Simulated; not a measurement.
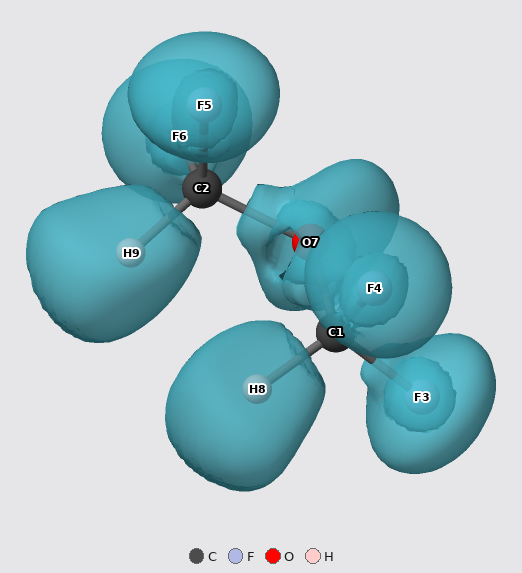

*C2H2F4O (SMILES FC(F)OC(F)F). Isosurface of the ELF at 0.75 (cyan), seen at an oblique angle. Only the valence region is drawn (cores and ρ < 0.01 e/Å³ removed).*

Geometry: PBE0-D4/def2-SVP.

The calculation used an electronic-structure code, isolated molecule in a Gaussian basis; Kohn-Sham density functional theory, functional PBE0.

```xyz
9

C    -0.8476    0.4922    1.7024
C     0.9345   -0.1223    0.3215
F    -1.7541    1.4602    1.7101
F    -1.4637   -0.6664    1.9631
F     0.8053   -1.4488    0.2050
F     1.4776    0.3457   -0.7943
O    -0.2919    0.4714    0.4518
H    -0.0923    0.6741    2.4917
H     1.5956    0.0921    1.1838
```

Q: What do the ELF domains correspond to?

A: The surface consists of two regions around hydrogen nuclei, four regions on F in which the atom's valence shell and bonds are merged and one region on O in which the atom's valence shell and bonds are merged.

Values along some short contacts:
C–F (1.33 Å): the ELF peaks at about 0.85 between the atoms (a shared but strongly polarised pair). C–O (1.37 Å): the ELF peaks at about 0.90 between the atoms, as expected for a shared but strongly polarised pair.

Timing: the run behind this (9 atoms in its input) took 9.6 s on 2 threads of Arm Neoverse N1. The command was `dft run input.yaml --threads 2 --pin off --max-ram 5220MiB --events-out events.jsonl --progress --plain --runs-dir runs`. The host was shared, so the time is rough. The program was a development build.
